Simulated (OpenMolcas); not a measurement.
# [NiH4O4]2− ([Ni(OH)4]2-), step by step

Wanted: a series of 10 runs (ROHF/ANO-RCC-MB, CASSCF(8,5)/ANO-RCC-VDZ, CASPT2[IPEA 0](8,5)/ANO-RCC-VDZ, PC-NEVPT2(8,5)/ANO-RCC-VDZ, MC-PDFT[trevPBE](8,5)/ANO-RCC-VDZ, SC-NEVPT2(8,5)/ANO-RCC-VDZ) of H4NiO4. 

Program for the calculation: OpenMolcas 26.06.

1 further run of the same task is left out (set aside as unsound or not needed).

## Step 1: The structure to begin with

The species is [NiH4O4]2− (9 atoms), meant as a triplet with charge -2. As SMILES, `[OH][Ni-2]([OH])([OH])[OH]`. Geometry: a GFN2-xTB relaxation, a rough one for these elements and not checked as a minimum. This is one conformer, not always the lowest.

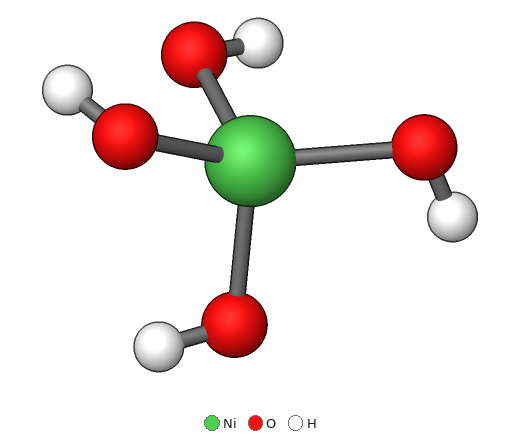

Viewed from a chosen angle; nickel green, oxygen red, hydrogen white.

## Step 2: A single-point energy at ROHF/ANO-RCC-MB (DKH2) (run 1)

step1.inp reads:

```
* H4NiO4 Hartree-Fock

&gateway
  xbas
  Ni.ANO-RCC-MB
  O.ANO-RCC-MB
  H.ANO-RCC-MB
  End of Basis
  zmat
  Ni1
  O2 1 2.010237
  H3 2 0.963944 1 105.48028
  O4 1 2.053277 2 99.32554 3 163.61738
  H5 4 0.962408 1 107.24075 2 7.52599
  O6 1 2.051847 2 104.65437 3 19.98916
  H7 6 0.962411 1 107.03197 2 -107.90236
  O8 1 2.011952 2 111.54819 3 -86.18265
  H9 8 0.963895 1 105.56291 2 -87.43066
  End of ZMAT

&seward
  relativistic=R02E00

&scf
  uhf
  charge=-2
  spin=3
  prorbitals=1 2

&rasscf
  fileorb=$Project.UnaOrb
  spin=3
  nactel=2 0 0
  inactive=32
  ras2=2
  outorbitals=Canonical
  orblisting=Nothing
```

Run with:

```sh
$ export MOLCAS_MEM=1860
$ pymolcas step1.inp > step1.log
```

Output:

```text
--- Start Module: gateway ---
[...]
--- Stop Module: gateway /rc=_RC_ALL_IS_WELL_ ---
[...]
      Basis functions           42
[...]
--- Start Module: scf ---
[...]
       Convergence after  26 Iterations
[...]
::    Total SCF energy                              -1820.6959859735
[...]
      Total spin, S                                     1.0005697033
[...]
--- Stop Module: scf /rc=_RC_ALL_IS_WELL_ ---
[...]
--- Start Module: rasscf ---
[...]
      Number of active orbitals                  2
[...]
      Spin quantum number                      1.0
[...]
      Active orbitals                            2
[...]
      Number of CSFs                             1
[...]
      Number of root(s) required                 1
[...]
      Convergence after 11 iterations
[...]
      printout of CI-coefficients larger than  0.05 for root  1
      energy=   -1820.695664
      conf/sym  11     Coeff  Weight
             1  uu   1.00000 1.00000
      Natural orbitals and occupation numbers for root  1
      sym 1:   1.000000   1.000000
      ************************************************************************************************************************
      *                                                    Final results                                                     *
[...]
::    RASSCF root number  1 Total energy:  -1820.69566389
[...]
      Total electronic charge=   66.000000
      Total            charge=   -2.000000
[...]
      Dipole Moment (debye):
      Origin of the operator (angstrom)=    0.0067    0.0918    0.0623
                   X= -3.1802E-02               Y= -2.6295E-01               Z= -1.9294E-01           Total=  3.2769E-01
      Center of Charge (angstrom)
[...]
--- Stop Module: rasscf /rc=_RC_ALL_IS_WELL_ ---
[...]
```

Run time: 8.1 s. Hardware: 1 thread of Arm Neoverse V1, shared host; peak memory 0.41 GiB.

## Step 3: The excited states at CASSCF(8,5)/ANO-RCC-VDZ (DKH2, RICD fitting, 10 states averaged) (run 2)

step2.inp reads:

```
* H4NiO4 CASSCF
>>> EXPORT MOLCAS_PRINT=2

&GATEWAY
 XBAS
 Ni.ANO-RCC-MB
 O.ANO-RCC-MB
 H.ANO-RCC-MB
 End of Basis
 ZMAT
 Ni1
 O2 1 2.010237
 H3 2 0.963944 1 105.48028
 O4 1 2.053277 2 99.32554 3 163.61738
 H5 4 0.962408 1 107.24075 2 7.52599
 O6 1 2.051847 2 104.65437 3 19.98916
 H7 6 0.962411 1 107.03197 2 -107.90236
 O8 1 2.011952 2 111.54819 3 -86.18265
 H9 8 0.963895 1 105.56291 2 -87.43066
 End of ZMAT

&SEWARD
 Relativistic=R02E00

&RASSCF
 FileOrb=$CurrDir/step1.RasOrb
 Alter=3
 1 18 30
 1 19 31
 1 20 32
 Spin=3
 Nactel=8 0 0
 Inactive=29
 Ras2=5
 CIRoot=10 10 1
 OrbListing=Nothing
>>> COPY $Project.RunFile RUNFIL1
>>> COPY $Project.RasOrb INPORB

&GATEWAY
 XBAS
 Ni.ANO-RCC-VDZ
 O.ANO-RCC-VDZ
 H.ANO-RCC-VDZ
 End of Basis
 ZMAT
 Ni1
 O2 1 2.010237
 H3 2 0.963944 1 105.48028
 O4 1 2.053277 2 99.32554 3 163.61738
 H5 4 0.962408 1 107.24075 2 7.52599
 O6 1 2.051847 2 104.65437 3 19.98916
 H7 6 0.962411 1 107.03197 2 -107.90236
 O8 1 2.011952 2 111.54819 3 -86.18265
 H9 8 0.963895 1 105.56291 2 -87.43066
 End of ZMAT
 RICD

&SEWARD
 Relativistic=R02E00
>>> COPY $Project.RunFile RUNFIL2

&EXPBAS

&RASSCF
 FileOrb=$Project.ExpOrb
 Spin=3
 Nactel=8 0 0
 Inactive=29
 Ras2=5
 CIRoot=10 10 1
 OrbListing=Nothing
 OrbAppear=Compact
```

Run with:

```sh
$ export MOLCAS_MEM=1860
$ pymolcas step2.inp > step2.log
```

Output, cut to the lines that bear on the results:

```text
--- Start Module: gateway ---
[...]
      Basis functions           42
[...]
      Number of active orbitals                  5
[...]
      Spin quantum number                      1.0
[...]
      Active orbitals                            5
[...]
      Number of CSFs                            10
[...]
      Number of root(s) required                10
[...]
      Convergence after 13 iterations
[...]
      printout of CI-coefficients larger than  0.05 for root  1
      energy=   -1820.695910
      conf/sym  11111     Coeff  Weight
             1  222uu   0.80087 0.64139
             2  22u2u   0.19734 0.03894
             3  22uu2  -0.41693 0.17383
             4  2u22u   0.15559 0.02421
             6  2uu22   0.18683 0.03491
             8  u22u2   0.28507 0.08127
[...]
      Natural orbitals and occupation numbers for root  1
      sym 1:   1.981884   1.981884   2.000000   1.018116   1.018116
      Natural orbitals and occupation numbers for root  2
      sym 1:   1.889308   1.110692   1.110692   1.889308   2.000000
      Natural orbitals and occupation numbers for root  3
      sym 1:   2.000000   1.999235   1.000765   1.999235   1.000765
[...]
::    RASSCF root number  1 Total energy:  -1820.69591034
::    RASSCF root number  2 Total energy:  -1820.68419459
[...]
      Basis functions           71
[...]
      Convergence after 17 iterations
[...]
      Natural orbitals and occupation numbers for root  7
      sym 1:   1.011826   2.000000   1.011826   1.988174   1.988174
      Natural orbitals and occupation numbers for root  8
      sym 1:   1.233965   2.000000   1.233965   1.766035   1.766035
      Natural orbitals and occupation numbers for root  9
      sym 1:   2.000000   1.139232   1.860768   1.139232   1.860768
      Natural orbitals and occupation numbers for root 10
      sym 1:   2.000000   1.123840   1.876160   1.123840   1.876160
      ************************************************************************************************************************
      *                                                    Final results                                                     *
[...]
::    RASSCF root number  7 Total energy:  -1821.00463420
::    RASSCF root number  8 Total energy:  -1820.94117363
::    RASSCF root number  9 Total energy:  -1820.93141253
::    RASSCF root number 10 Total energy:  -1820.92807573
[...]
      Total electronic charge=   66.000000
      Total            charge=   -2.000000
[...]
```

It took 21 s on 1 thread of Arm Neoverse V1, shared host; peak memory 0.41 GiB.

The roots found:

```csv
excited state,energy (eV)
1,0.262
2,0.287
3,0.397
4,0.586
5,0.729
6,0.872
7,2.599
8,2.864
9,2.955
```

Runs 3 to 5 aren't shown in full; the table further down has their settings and results.

## Step 4: The vertical excitations at MC-PDFT[trevPBE](8,5)/ANO-RCC-VDZ (DKH2, RICD fitting, 10 states averaged) (run 6)

step6.input reads:

```
* H4NiO4 MC-PDFT
>>> EXPORT MOLCAS_PRINT=2
&GATEWAY
XBAS
Ni.ANO-RCC-VDZ
O.ANO-RCC-VDZ
H.ANO-RCC-VDZ
End of Basis
ZMAT
Ni1
O2 1 2.010237
H3 2 0.963944 1 105.48028
O4 1 2.053277 2 99.32554 3 163.61738
H5 4 0.962408 1 107.24075 2 7.52599
O6 1 2.051847 2 104.65437 3 19.98916
H7 6 0.962411 1 107.03197 2 -107.90236
O8 1 2.011952 2 111.54819 3 -86.18265
H9 8 0.963895 1 105.56291 2 -87.43066
End of ZMAT
RICD
&SEWARD
RELATIVISTIC
R02E00
&RASSCF
FILEORB
$CurrDir/step2.RasOrb
SPIN
3
NACTEL
8 0 0
INACTIVE
29
RAS2
5
CIROOT
10 10 1
ORBLISTING
Nothing
ORBAPPEAR
Compact
&MCPDFT
KSDFT
T:revPBE
```

Run with:

```sh
$ export MOLCAS_MEM=1860
$ pymolcas step6.input > step6.log
```

Output, cut to the lines that bear on the results:

```text
--- Start Module: gateway ---
[...]
--- Stop Module: gateway /rc=_RC_ALL_IS_WELL_ ---
[...]
      Basis functions           71
[...]
--- Start Module: rasscf ---
[...]
      Number of active orbitals                  5
[...]
      Spin quantum number                      1.0
[...]
      Active orbitals                            5
[...]
      Number of CSFs                            10
[...]
      Number of root(s) required                10
[...]
      Convergence after  4 iterations
[...]
      printout of CI-coefficients larger than  0.05 for root  1
      energy=   -1821.036674
      conf/sym  11111     Coeff  Weight
             1  222uu  -0.52936 0.28022
             3  22uu2   0.37825 0.14307
             5  2u2u2  -0.69699 0.48579
             6  2uu22  -0.08004 0.00641
             8  u22u2   0.19711 0.03885
            10  uu222   0.21031 0.04423
[...]
      Natural orbitals and occupation numbers for root  1
      sym 1:   1.979299   1.020701   2.000000   1.020701   1.979299
      Natural orbitals and occupation numbers for root  2
      sym 1:   1.857394   1.142606   2.000000   1.857394   1.142606
      Natural orbitals and occupation numbers for root  3
      sym 1:   2.000000   1.000022   1.000022   1.999978   1.999978
[...]
      Natural orbitals and occupation numbers for root  7
      sym 1:   1.011826   2.000000   1.011826   1.988174   1.988174
      Natural orbitals and occupation numbers for root  8
      sym 1:   1.233966   2.000000   1.233966   1.766034   1.766034
      Natural orbitals and occupation numbers for root  9
      sym 1:   2.000000   1.860769   1.139231   1.860769   1.139231
      Natural orbitals and occupation numbers for root 10
      sym 1:   2.000000   1.123839   1.876161   1.123839   1.876161
      ************************************************************************************************************************
      *                                                    Final results                                                     *
[...]
::    RASSCF root number  1 Total energy:  -1821.03667380
::    RASSCF root number  2 Total energy:  -1821.02704268
[...]
      Total electronic charge=   66.000000
      Total            charge=   -2.000000
[...]
::    MCPDFT root number  7 Total energy:  -1823.83725795
::    MCPDFT root number  8 Total energy:  -1823.83474243
::    MCPDFT root number  9 Total energy:  -1823.81511551
::    MCPDFT root number 10 Total energy:  -1823.80996145
[...]
```

Wall time 19 s (1 thread of Arm Neoverse V1, shared host); peak memory 0.16 GiB.

The roots found:

| excited state | energy (eV) |
| --- | --- |
| 1 | 0.538 |
| 2 | 0.312 |
| 3 | 0.747 |
| 4 | 0.815 |
| 5 | 0.959 |
| 6 | 1.082 |
| 7 | 1.151 |
| 8 | 1.685 |
| 9 | 1.825 |

Runs 7 to 9 aren't shown in full; the table further down has their settings and results.

## Step 5: The energy at SC-NEVPT2(8,5)/ANO-RCC-VDZ (DKH2, RICD fitting, pt2 variant SC-NEVPT2) (run 10)

step10.inp reads:

```
&gateway
xbas
Ni.ANO-RCC-VDZ
O.ANO-RCC-VDZ
H.ANO-RCC-VDZ
End of Basis
zmat
Ni1
O2 1 2.010237
H3 2 0.963944 1 105.48028
O4 1 2.053277 2 99.32554 3 163.61738
H5 4 0.962408 1 107.24075 2 7.52599
O6 1 2.051847 2 104.65437 3 19.98916
H7 6 0.962411 1 107.03197 2 -107.90236
O8 1 2.011952 2 111.54819 3 -86.18265
H9 8 0.963895 1 105.56291 2 -87.43066
End of ZMAT
ricd
&seward
relativistic
R02E00
&rasscf
fileorb
$CurrDir/step2.RasOrb
spin
3
nactel
8 0 0
inactive
29
ras2
5
orblisting
Nothing
orbappear
Compact
&caspt2
sc-nevpt2
```

Run with:

```sh
$ export MOLCAS_MEM=1860
$ pymolcas step10.inp > step10.log
```

Output:

```text
--- Start Module: gateway ---
[...]
--- Stop Module: gateway /rc=_RC_ALL_IS_WELL_ ---
[...]
      Basis functions           71
[...]
--- Start Module: rasscf ---
[...]
      Number of active orbitals                  5
[...]
      Spin quantum number                      1.0
[...]
      Active orbitals                            5
[...]
      Number of CSFs                            10
[...]
      Number of root(s) required                 1
[...]
      Convergence after 13 iterations
[...]
      printout of CI-coefficients larger than  0.05 for root  1
      energy=   -1821.037766
      conf/sym  11111     Coeff  Weight
             1  222uu  -0.99028 0.98064
            10  uu222   0.13912 0.01936
      Natural orbitals and occupation numbers for root  1
      sym 1:   1.980645   1.980645   2.000000   1.019355   1.019355
      ************************************************************************************************************************
      *                                                    Final results                                                     *
[...]
::    RASSCF root number  1 Total energy:  -1821.03776636
[...]
      Total electronic charge=   66.000000
      Total            charge=   -2.000000
[...]
      Dipole Moment (debye):
      Origin of the operator (angstrom)=    0.0067    0.0918    0.0623
                   X= -1.2360E-03               Y=  3.8745E-01               Z=  2.3590E-01           Total=  4.5362E-01
      Center of Charge (angstrom)
[...]
--- Stop Module: rasscf /rc=_RC_ALL_IS_WELL_ ---
[...]
--- Start Module: caspt2 ---
[...]
      E2 (Variational):          -0.8314188473
[...]
      E2 (Variational):          -0.8314019011
      Total energy:           -1821.8691682642
[...]
      Reference weight:           0.79771
[...]
::    SC-NEVPT2 Root  1     Total energy:  -1821.86916826
[...]
--- Stop Module: caspt2 /rc=_RC_ALL_IS_WELL_ ---
[...]
```

Run time: 7.2 s. Hardware: 1 thread of Arm Neoverse V1, shared host; peak memory 0.16 GiB.

## Step 6: All runs side by side

```csv
run,level,integral approximation,task,partner,energy (Eh),wall time
1,ROHF/ANO-RCC-MB (DKH2),none,energy,base,-1820.695664,8.1 s
2,"CASSCF(8,5)/ANO-RCC-VDZ (DKH2, RICD fitting, 10 states averaged)",RICD,excited,base,-1821.036674,21 s
3,"CASSCF(8,5)/ANO-RCC-VDZ (DKH2, RICD fitting, multiplet size 3, 10 states averaged)",RICD,magnetism,base,-1821.036674,9.9 s
4,"CASPT2[IPEA 0](8,5)/ANO-RCC-VDZ (DKH2, RICD fitting, ipea shift 0 Eh, multiplet size 3, pt2 variant SS, 10 states averaged)",RICD,magnetism,base,-1821.908709,19 s
5,"PC-NEVPT2(8,5)/ANO-RCC-VDZ (DKH2, RICD fitting, pt2 variant QD-PC-NEVPT2, 10 states averaged)",RICD,excited,base,-1821.871310,14 s
6,"MC-PDFT[trevPBE](8,5)/ANO-RCC-VDZ (DKH2, RICD fitting, 10 states averaged)",RICD,excited,base,-1823.877036,19 s
7,"CASPT2[IPEA 0](8,5)/ANO-RCC-VDZ (DKH2, RICD fitting, ipea shift 0 Eh, pt2 variant SS)",RICD,energy,other spin,-1821.850114,8.4 s
8,"SC-NEVPT2(8,5)/ANO-RCC-VDZ (DKH2, RICD fitting, pt2 variant SC-NEVPT2)",RICD,energy,other spin,-1821.809691,7.8 s
9,"CASPT2[IPEA 0](8,5)/ANO-RCC-VDZ (DKH2, RICD fitting, ipea shift 0 Eh, pt2 variant SS)",RICD,energy,base,-1821.906687,7.8 s
10,"SC-NEVPT2(8,5)/ANO-RCC-VDZ (DKH2, RICD fitting, pt2 variant SC-NEVPT2)",RICD,energy,base,-1821.869168,7.2 s
```

## Step 7: What came out

| quantity | value |
| --- | --- |
| run 10, SC-NEVPT2(8,5)/ANO-RCC-VDZ: total energy | -1821.86917 Eh |
| vertical energy of the singlet above the triplet, CASPT2[IPEA 0](8,5)/ANO-RCC-VDZ | 1.539 eV |
| vertical energy of the singlet above the triplet, SC-NEVPT2(8,5)/ANO-RCC-VDZ | 1.618 eV |

At CASPT2[IPEA 0](8,5)/ANO-RCC-VDZ: at this shape the singlet lies 1.54 eV (149 kJ/mol) above the triplet. At SC-NEVPT2(8,5)/ANO-RCC-VDZ: at this shape the singlet lies 1.62 eV (37 kcal/mol) above the triplet. In run 1 the basis is minimal, so the values are rough. All runs together took 2 min, the longest 21 s.
